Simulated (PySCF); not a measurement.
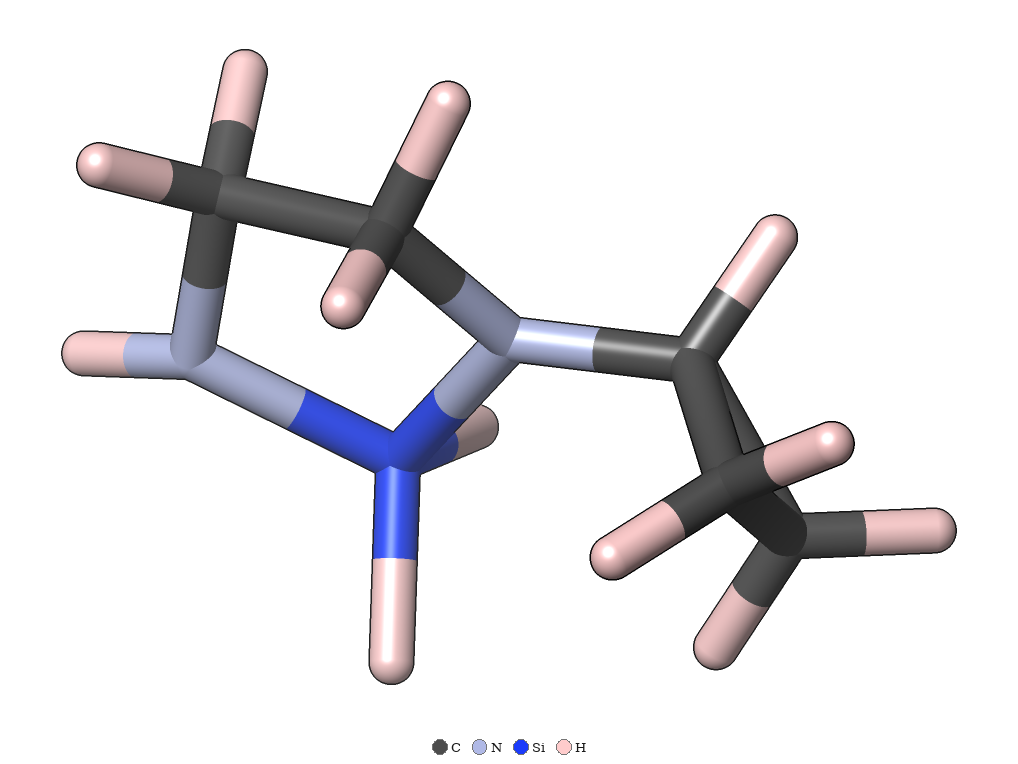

The geometry was computed by an optimisation with PBE0-D3(BJ)/def2-SVP. No frequency run is at hand to confirm it as a minimum.

Draw it as a skeletal formula.

SMILES: C1CN(C2CC2)[SiH2]N1

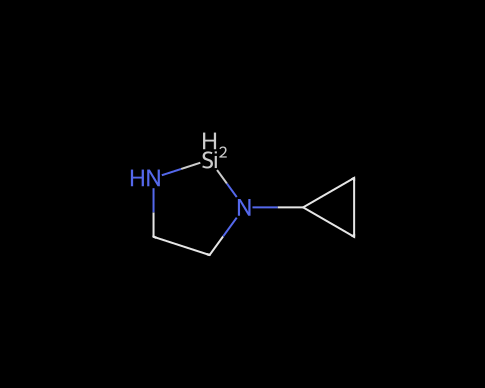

Time and hardware: the PBE0-D3(BJ)/def2-SVP geometry optimisation behind this took 7 min of wall time on one thread of Intel Xeon at 2.5 GHz. Shared host.
